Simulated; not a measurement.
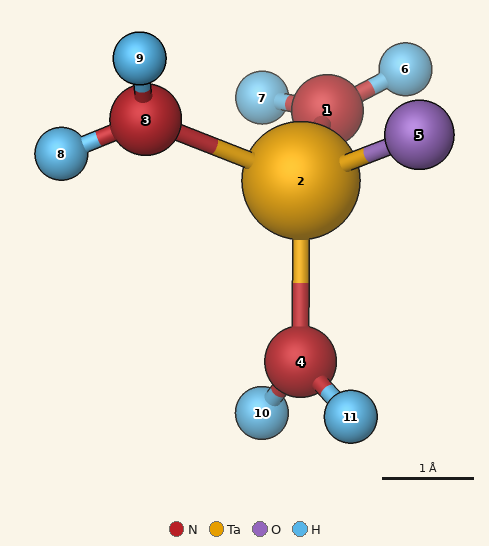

Fig. 1: The structure as given in the input (ball-and-stick view, seen at a tilt; atoms are numbered from 1 in the order of the input). Sticks mark near contacts.

# Single-point calculation, with input and output: TaN₃H₆O (charge +1)

TaN₃H₆O, charge +1, multiplicity 2, computed with UKS PBE-D4/def2-SVP.

Figures and captions count atoms from 1; the log counts them from 0 in places.

**Input**
```yaml
crystal:
  periodic: [false, false, false]
  atoms:
    - { symbol: "N", position_ang: [-1.073514, 1.551323, 0.266675] }
    - { symbol: Ta, position_ang: [0.386519, 0.179603, 0.152452] }
    - { symbol: "N", position_ang: [-0.047397, -1.405674, 1.303538] }
    - { symbol: "N", position_ang: [0.667409, -0.38994, -1.75097] }
    - { symbol: O, position_ang: [1.864302, 0.897009, 0.736655] }
    - { symbol: H, position_ang: [-0.92595, 2.547346, 0.459306] }
    - { symbol: H, position_ang: [-2.079586, 1.355116, 0.294473] }
    - { symbol: H, position_ang: [-0.652713, -2.190247, 1.039963] }
    - { symbol: H, position_ang: [0.42131, -1.632425, 2.186627] }
    - { symbol: H, position_ang: [-0.071133, -0.549845, -2.444074] }
    - { symbol: H, position_ang: [1.576353, -0.419267, -2.224144] }
magnetization:
  spin_polarized: true
  initial_magnetization: 1
total_charge: 1
basis:
  gaussian: { orbitals: def2-SVP }
hamiltonian:
  xc: pbe
  dispersion: d4
output:
  forces: true
```

Hardware: 1 thread of Arm Neoverse V1, 24 GiB of memory available, shared host.

Command:
```bash
dft run input.yaml --threads 1 --pin off --max-ram 2560MiB --backend cpu --events-out ev --progress --plain --runs-dir out
```

**What the program printed**
```
Engine: dft, aarch64-unknown-linux-gnu
Functional definition: PBE
  parameter kappa = 0.804
  parameter beta = 0.06672455060314922
  exchange = pbe_x(kappa = kappa, mu = beta*pi^2/3)
  correlation = pbe_c(beta = beta)
1311 factors; their error is unknown
mean field evaluation 1: about -8116.4098 eV, gradient 9.5e1 eV
mean field evaluation 2: about -7869.2304 eV, gradient 2.1e2 eV
mean field evaluation 4: about -8149.2192 eV, gradient 2.5e1 eV
mean field evaluation 8: about -8151.6442 eV, gradient 2.4e0 eV
mean field evaluation 16: about -8151.6017 eV, gradient 4.0e-3 eV
mean field evaluation 32: about -8150.6100 eV, gradient 5.3e0 eV
mean field -8151.60167077 eV, -299.5658360469 hartree, gradient 1.6e-5 eV, S^2 0.761632; 4 other end points of the search recorded, 0 dependent functions left out
the calculation of the forces begins
reference -8151.60173633 eV, -299.5658384561 hartree; 24, 23 occupied and 94, 95 virtual orbitals, 1311 factors
Total energy: -8151.80441207 eV, -299.5732866520 hartree
Atom 0 at    -1.073514     1.551323     0.266675 Å, force    -0.080445     0.013785     0.129993 eV/Å
Atom 1 at     0.386519     0.179603     0.152452 Å, force     1.386171     0.673485     0.548708 eV/Å
Atom 2 at    -0.047397    -1.405674     1.303538 Å, force     0.058627    -0.137267    -0.036436 eV/Å
Atom 3 at     0.667409    -0.389940    -1.750970 Å, force    -0.026355     0.099202    -0.112652 eV/Å
Atom 4 at     1.864302     0.897009     0.736655 Å, force    -1.009911    -0.490028    -0.398970 eV/Å
Atom 5 at    -0.925950     2.547346     0.459306 Å, force     0.029445     0.332032     0.076092 eV/Å
Atom 6 at    -2.079586     1.355116     0.294473 Å, force    -0.316400     0.004539    -0.148112 eV/Å
Atom 7 at    -0.652713    -2.190247     1.039963 Å, force    -0.297621    -0.180609     0.031526 eV/Å
Atom 8 at     0.421310    -1.632425     2.186627 Å, force     0.153728    -0.097900     0.289091 eV/Å
Atom 9 at    -0.071133    -0.549845    -2.444074 Å, force    -0.189601    -0.214258    -0.201743 eV/Å
Atom 10 at     1.576353    -0.419267    -2.224144 Å, force     0.292364    -0.002982    -0.177495 eV/Å
Dipole moment:    -0.971550    -0.471750    -0.384327 e Å
```

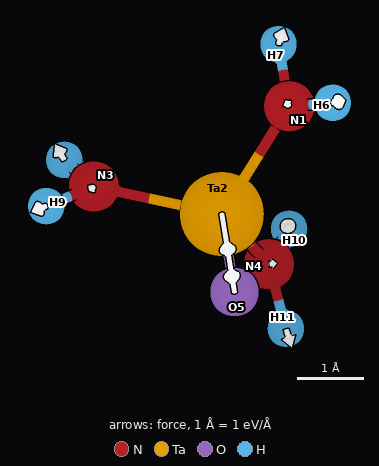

Fig. 2: Forces on the atoms as white arrows (ball-and-stick view, seen at a tilt; atoms are numbered from 1 in the order of the input). The largest act on Ta2 (1.64 eV/Å); O5 (1.19 eV/Å). The geometry is not a stationary point of this energy.

**Key numbers**

| quantity | value |
| --- | --- |
| outcome | converged |
| total energy | −8151.8044 eV |
| mean-field energy | −8151.6017 eV |
| ⟨S²⟩ | 0.762 |
| largest force (length of the vector) | 1.636 eV/Å |
| wall time | 15 s |
| peak memory | 0.22 GiB |
